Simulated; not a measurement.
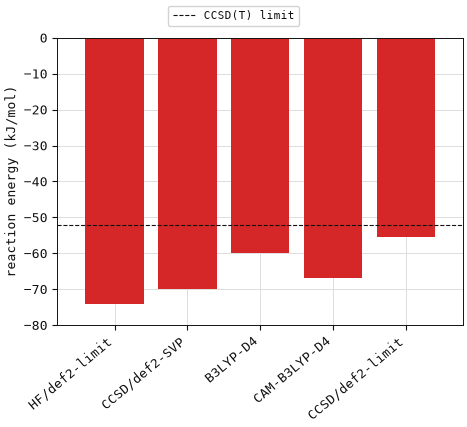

Electronic reaction energy of AlHSeCl₂ ([Cl][Al]([Cl])[SeH]) + HF (F) → AlCl₂F ([F][Al]([Cl])[Cl]) + H₂Se ([SeH2]) (SMILES in brackets) at several levels (functionals in def2-TZVPP unless a basis is named), isolated molecules at PBE0-D4 triple-zeta geometries, minima by their frequencies, no zero-point or thermal terms. The line is frozen-core CCSD(T) at the basis limit (MP2 extrapolated from triple and quadruple zeta, plus CCSD(T) less MP2 in a smaller set). The distance of CCSD/def2-SVP to the limit includes basis error. The limit lies 4.1 kJ/mol from CCSD(T)/def2-TZVPP, so the line itself is uncertain by a part of that.

What do zero-point energy and temperature add?

Zero-point change −4.7 kJ/mol; at 298.15 K and 1 bar the CCSD(T) limit plus thermal terms gives an enthalpy of reaction of −58.7 and a free energy of −59.9 kJ/mol (harmonic PBE0-D4 modes, ideal gas).

What range do the values span, the line included?

From −74.1 kJ/mol (HF/def2-limit) to −52.1 kJ/mol (CCSD(T) limit).

Note: no scalar relativity up to krypton; outer-core shells are correlated without core-valence functions, which makes the correlated values less sure.
